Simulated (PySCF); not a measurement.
BH$_{3}$O$_{2}$: geometry relaxation

The run: geometry relaxation of BH$_{3}$O$_{2}$. Method and program: RKS PBE0-D4/def2-TZVP, density fitting (PySCF 2.14.0).

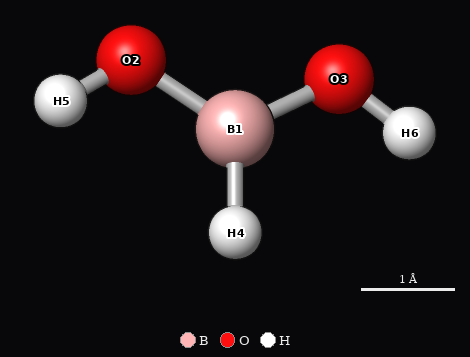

The starting structure (ball-and-stick view, seen at a tilt; atoms are numbered from 1 in the order of the input). Bond lengths as drawn: B–H 1.21 Å, B–O 1.35 Å and H–O 0.96 Å.

## The input
```python
import json, numpy as np
from pyscf import gto, scf, dft, mp, cc
EV, BOHR = 27.211386245988, 0.529177210903
mol = gto.M(atom="""
B -0.292185 -0.558119 0.311225
O -1.246383 -1.156863 -0.432955
O -0.543394 -0.352901 1.621712
H 0.771688 -0.234895 -0.178346
H -1.006817 -1.271278 -1.353697
H 0.172084 0.077397 2.091798
""", basis="def2-tzvp", charge=0, spin=0, max_memory=8670, verbose=0)
def mean_field(mol, dm=None):
    mf = dft.RKS(mol, xc="pbe0").density_fit()
    mf.conv_tol = 1e-9; mf.grids.level = 4
    mf.kernel(dm0=dm)
    if not mf.converged: mf = mf.newton().run(mf.mo_coeff, mf.mo_occ)
    assert mf.converged
    return mf
def d4(mol):
    from pyscf.dispersion.dftd4 import DFTD4Dispersion
    real = gto.M(atom=[(mol.atom_pure_symbol(i), mol.atom_coord(i)) for i in range(6)], unit='B', charge=mol.charge, spin=None, basis='def2-svp', verbose=0)
    r = DFTD4Dispersion(real, xc="pbe0", atm=True).get_dispersion(grad=True); return r["energy"], r["gradient"]
def energy_and_gradient(mol, dm=None):
    mf = mean_field(mol, dm); e, g = d4(mol)
    return mf, (mf.e_tot + e) * EV, (mf.nuc_grad_method().kernel()[:6] + g) * EV / BOHR
out = {}
# rational-function steps on a BFGS-updated Hessian; the first Hessian (eV/A^2) comes from GFN2-xTB
H = np.load("h0.npy"); x = mol.atom_coords(unit="A").ravel(); dm = old = None; trust = 0.2; steps = []
for it in range(90):
    mol.set_geom_(x.reshape(-1, 3), unit="A"); mf, e, g = energy_and_gradient(mol, dm); g = g.ravel(); dm = mf.make_rdm1()
    print(f"relax step {it + 1}: E = {e:.6f} eV, largest force component {abs(g).max():.4f} eV/A", flush=True); steps.append([e, x.reshape(-1, 3).tolist(), (-g).reshape(-1, 3).tolist()])
    if abs(g).max() < 0.008: out['converged'] = True; break
    if old is not None:
        s, z = x - old[0], g - old[1]
        if s @ z > 1e-8: H = H + np.outer(z, z) / (s @ z) - np.outer(H @ s, H @ s) / (s @ H @ s)
        trust = max(0.03, trust / 2) if e > old[2] + 1e-4 else min(0.35, trust * 1.3)
    w, V = np.linalg.eigh(H); w = np.maximum(abs(w), 0.08); f = V.T @ g; M = np.diag(np.append(w, 0.0)); M[-1, :-1] = M[:-1, -1] = f
    dx = V @ (-f / (w - np.linalg.eigvalsh(M)[0])); big = np.linalg.norm(dx.reshape(-1, 3), axis=1).max(); dx *= min(1, trust / big)
    old = (x, g, e); x = x + dx
out.update(energy=e, forces=steps[-1][2], positions=steps[-1][1], steps=steps)
out['s2'] = mf.spin_square()[0]; out['nelec'] = mol.nelec
print(f"Total energy {out['energy']:.6f} eV, <S^2> {out['s2']:.4f}")
json.dump(out, open("out.json", "w"), default=float)
```

Command:
```bash
OMP_NUM_THREADS=4 python run.py
```

## The program's output
```
relax step 1: E = -4818.646595 eV, largest force component 0.6555 eV/A
relax step 2: E = -4818.652319 eV, largest force component 0.2251 eV/A
relax step 3: E = -4818.652948 eV, largest force component 0.0105 eV/A
relax step 4: E = -4818.652951 eV, largest force component 0.0015 eV/A
```

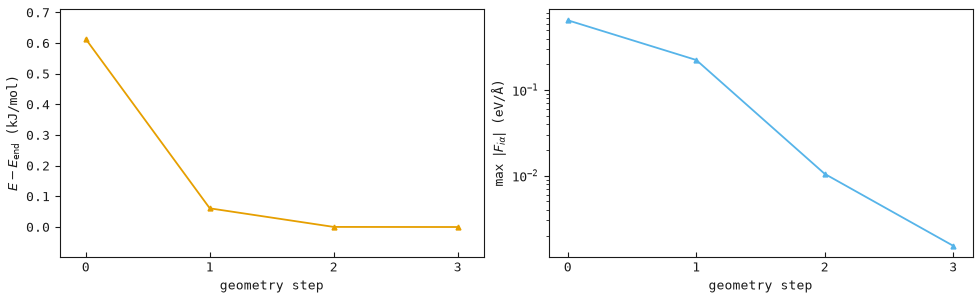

Progress of the relaxation, step by step (the first geometry is step 0 here and step 1 in the log). After 3 geometry steps the energy has fallen by 0.61 kJ/mol. Largest force component: 0.66 eV/Å at the start, 0.0015 eV/Å at the end. The largest moves after the best rigid fit, 0.011 Å, are those of B1 and H5. By element the largest moves are B 0.011 Å, H 0.010 Å, O 0.008 Å. Distances before and after: B1–H4 1.215 → 1.205 Å, B1–O2 1.350 → 1.356 Å. (Atoms are counted from 1 in the order of the input.)

```
Total energy -4818.652951 eV, <S^2> 0.0000
```

## Trajectory as extended XYZ (Å, eV, eV/Å), 4 frames, from step=1 to step=4
```
6
Properties=species:S:1:pos:R:3:forces:R:3 step=1 energy=-4818.64660
B    -0.2922   -0.5581    0.3112    0.6555   0.0979  -0.2622
O    -1.2464   -1.1569   -0.4330   -0.3154  -0.1054  -0.0522
O    -0.5434   -0.3529    1.6217   -0.2136   0.0167   0.2656
H     0.7717   -0.2349   -0.1783   -0.1807  -0.0098   0.0617
H    -1.0068   -1.2713   -1.3537    0.0544   0.0325   0.0770
H     0.1721    0.0774    2.0918   -0.0002  -0.0321  -0.0899
6
Properties=species:S:1:pos:R:3:forces:R:3 step=2 energy=-4818.65232
B    -0.2773   -0.5604    0.3068   -0.2251  -0.0434   0.0926
O    -1.2533   -1.1548   -0.4273    0.0795   0.0304   0.0174
O    -0.5522   -0.3527    1.6205    0.0499  -0.0037  -0.0699
H     0.7686   -0.2316   -0.1800    0.0932   0.0205  -0.0402
H    -1.0025   -1.2712   -1.3442   -0.0051  -0.0095  -0.0196
H     0.1711    0.0713    2.0834    0.0075   0.0055   0.0197
6
Properties=species:S:1:pos:R:3:forces:R:3 step=3 energy=-4818.65295
B    -0.2825   -0.5596    0.3081    0.0075   0.0055  -0.0051
O    -1.2514   -1.1601   -0.4271    0.0014   0.0003   0.0027
O    -0.5492   -0.3567    1.6224    0.0000  -0.0013  -0.0020
H     0.7649   -0.2219   -0.1831   -0.0105  -0.0043   0.0052
H    -1.0016   -1.2734   -1.3448    0.0005  -0.0006  -0.0016
H     0.1731    0.0705    2.0840    0.0011   0.0003   0.0009
6
Properties=species:S:1:pos:R:3:forces:R:3 step=4 energy=-4818.65295
B    -0.2827   -0.5598    0.3080    0.0004  -0.0015   0.0002
O    -1.2517   -1.1604   -0.4268   -0.0007   0.0000  -0.0005
O    -0.5492   -0.3564    1.6223   -0.0002   0.0006   0.0009
H     0.7646   -0.2234   -0.1830    0.0010   0.0009  -0.0008
H    -1.0019   -1.2747   -1.3444   -0.0001   0.0001   0.0007
H     0.1735    0.0704    2.0839   -0.0005  -0.0003  -0.0006
```

## Key numbers

| quantity | value |
| --- | --- |
| outcome | converged |
| total energy | −4818.6530 eV |
| largest force (length of the vector) at the end | 0.002 eV/Å |
| hardware | 4 threads of Arm Neoverse V2, 23 GiB of memory available, shared host |
| wall time | 11 s (CPU time 38 s) |
| peak memory | 1 GiB |
